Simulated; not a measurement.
System: Ta$_{2}$W$_{3}$, space group Fmmm, 5 atoms in the cell.

```xyz
5
Lattice="0.0000 2.3012 11.3610 1.6093 0.0000 11.3610 1.6093 2.3012 0.0000" Properties=species:S:1:pos:R:3 pbc="T T T"
Ta    1.6093    2.3012   13.6485
Ta    1.6093    2.3012    9.0735
W     1.6093    2.3012    4.5860
W     1.6093    2.3012   18.1361
W     0.0000    0.0000    0.0000
```

Method: DFT PBE, scalar-relativistic, plane waves, PAW, no spin polarisation, 14×14×14 k mesh, 420 eV cutoff, Gaussian smearing of 0.1 eV.

What will the band structure and density of states look like? The path is Γ–Y–T–Z–Γ–Σ0|U0–T|Y–C0|A0–Z.

A metal: 4 bands cross the Fermi level along this path. Bands cross the Fermi level on every line of the path. The density of states at the Fermi level isn't well fixed here: it changes fast, and within 0.3 eV it runs from 1.7 to 4.5 per eV and cell. By projected weight, the states within 0.3 eV of the Fermi level are W (50 %) and Ta (50 %).

The structure is an invented one, so it need not be a known or stable phase. Spin-orbit coupling is left out, which matters for W and Ta.

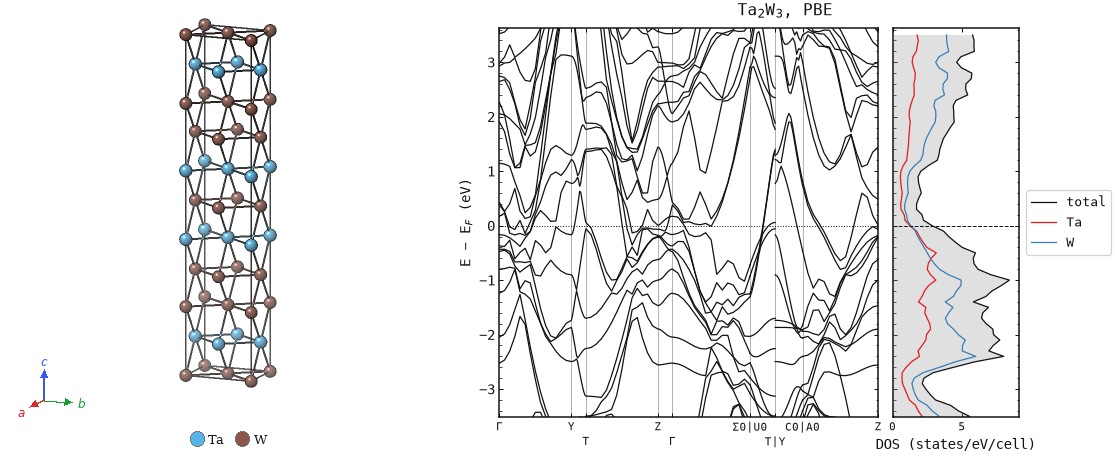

Band structure and density of states, beside the structure. Energies are counted from the Fermi level. The partial curves are projected on Löwdin-orthogonalised atomic shells.

The PBE single point behind this (5 atoms in its input) took 5.7 min of wall time on one thread of Intel Xeon Platinum 8259CL (Skylake/Cascade Lake), with a peak memory of 1.9 GiB. Launch command: `dft run input.yaml --threads 1 --pin off --max-ram 3072MiB --backend cpu --events-out ev --progress --plain --runs-dir out`. The host was shared, and the program was a development build.
